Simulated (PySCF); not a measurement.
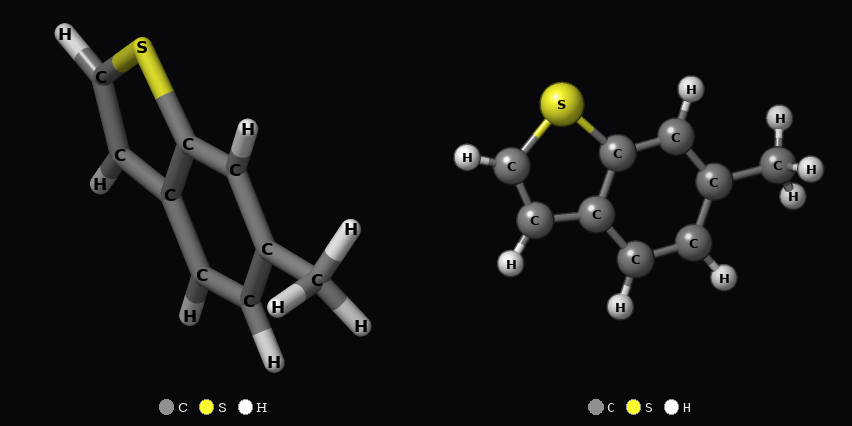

The same structure drawn twice, from different directions.

The geometry was computed by an optimisation with GFN2-xTB. No frequency run is at hand to confirm it as a minimum.

Description:

It has 18 atoms: 9 carbon, 8 hydrogen and 1 sulfur (C9H8S). SMILES: `Cc1ccc2ccsc2c1`. Independent rings (smallest set): 1 of 5 members, 1 of 6 members, 2 of them aromatic. This geometry has C1 symmetry. Coordination: 1 C tetrahedral; 8 C trigonal planar; 1 S bent.

The parts below concern this one geometry. Atoms keep their numbers from picture to picture.

### Shape

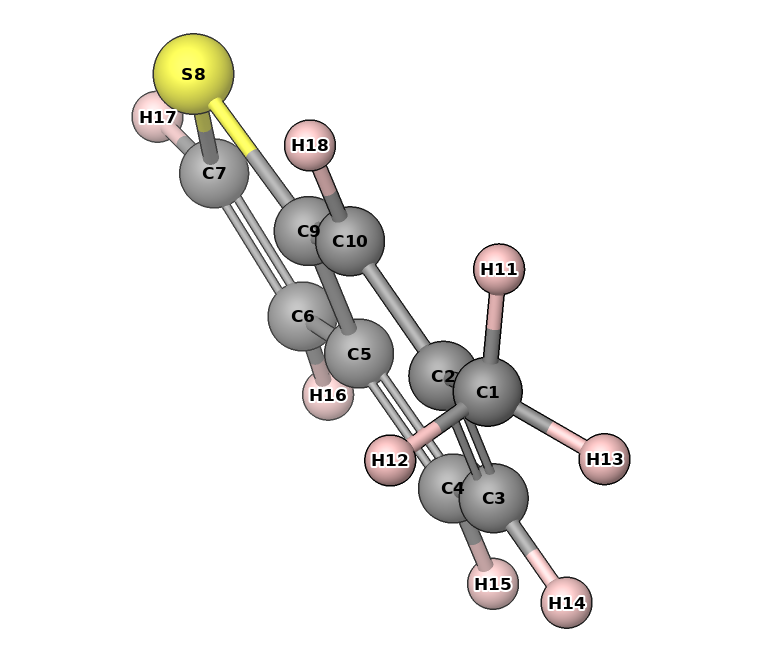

C2 lies behind C1. The molecule seen a little off the C1–C2 bond, C1 in front. Atoms fade into the background with distance from the viewer. No frequency run is at hand to confirm it as a minimum.

**What is the torsion angle H11–C1–C2–C3? The sign is positive where the front bond must turn clockwise to cover the back bond.**

151°, antiperiplanar (anti).

### Electronic properties

No frequency run is at hand to confirm it as a minimum. Method: PBE0/pcSseg-1, gas phase (PySCF 2.14.0).

**Give the LUMO energy (Kohn–Sham orbital) at this level.**

−0.73 eV.

**Estimate the HOMO energy (Kohn–Sham orbital).**

−6.27 eV.

**Estimate the dipole moment.**

0.70 D.

### Charges

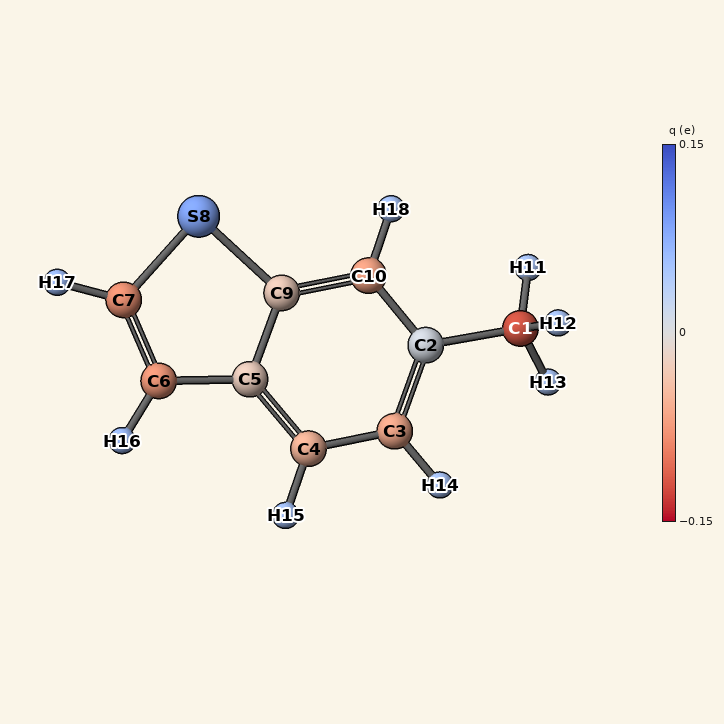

Atoms are coloured by their Hirshfeld charges. No frequency run is at hand to confirm it as a minimum. Level of theory: PBE0/pcSseg-1, gas phase (PySCF 2.14.0).

Give the Hirshfeld charges atom by atom.

```json
{"atom": "C1", "value (e)": "−0.12"}
{"atom": "C2", "value (e)": "0.01"}
{"atom": "C3", "value (e)": "−0.06"}
{"atom": "C4", "value (e)": "−0.05"}
{"atom": "C5", "value (e)": "−0.02"}
{"atom": "C6", "value (e)": "−0.07"}
{"atom": "C7", "value (e)": "−0.08"}
{"atom": "S8", "value (e)": "0.08"}
{"atom": "C9", "value (e)": "−0.03"}
{"atom": "C10", "value (e)": "−0.07"}
{"atom": "H11", "value (e)": "0.05"}
{"atom": "H12", "value (e)": "0.05"}
{"atom": "H13", "value (e)": "0.05"}
{"atom": "H14", "value (e)": "0.05"}
{"atom": "H15", "value (e)": "0.05"}
{"atom": "H16", "value (e)": "0.06"}
{"atom": "H17", "value (e)": "0.06"}
{"atom": "H18", "value (e)": "0.05"}
```

### Bond orders

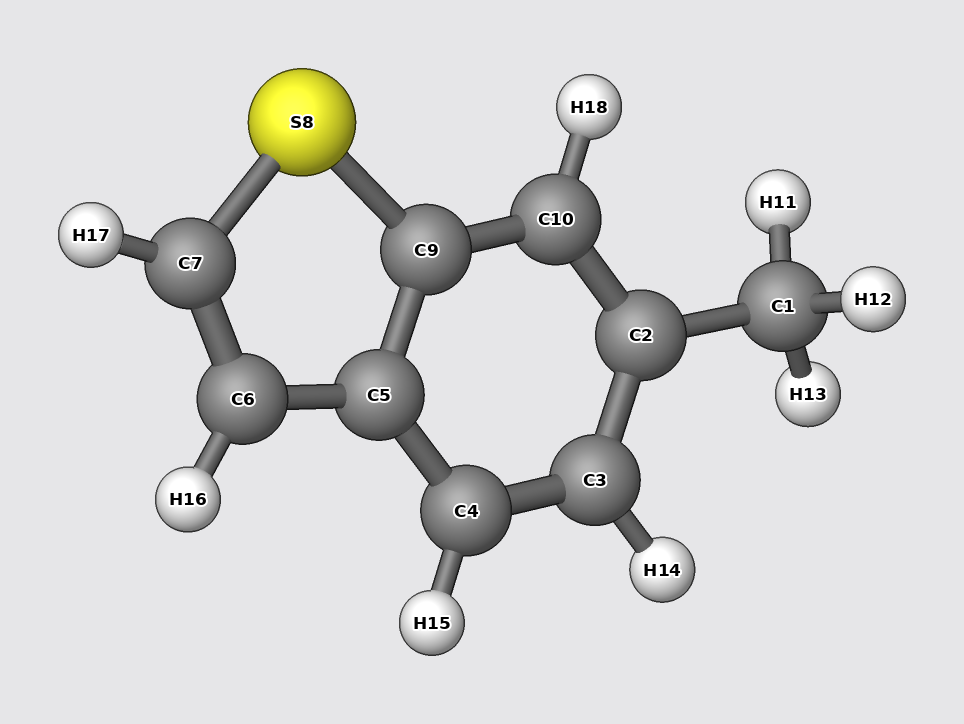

The thickness of each stick grows with its Mayer bond order. No frequency run is at hand to confirm it as a minimum. Level of theory: PBE0/pcSseg-1 (PySCF 2.14.0).

**Which bond between heavy atoms has the highest Mayer bond order?**

C6–C7, 1.64, at a length of 1.348 Å.

List the Mayer bond orders of C1–C2, C2–C3, C2–C10, C3–C4, C4–C5, C5–C6, C5–C9, C6–C7, C7–S8, S8–C9, C9–C10 (bonds between heavy atoms, one of each equivalent set).

```tsv
bond	Mayer order	length (Å)
C1–C2	1.07	1.499
C2–C3	1.36	1.400
C2–C10	1.44	1.384
C3–C4	1.50	1.376
C4–C5	1.31	1.395
C5–C6	1.18	1.427
C5–C9	1.29	1.407
C6–C7	1.64	1.348
C7–S8	1.11	1.734
S8–C9	1.11	1.742
C9–C10	1.35	1.385
```

The PBE0/pcSseg-1 NMR shielding run behind this (18 atoms in its input) took 34 s of wall time on one thread (processor not recorded).
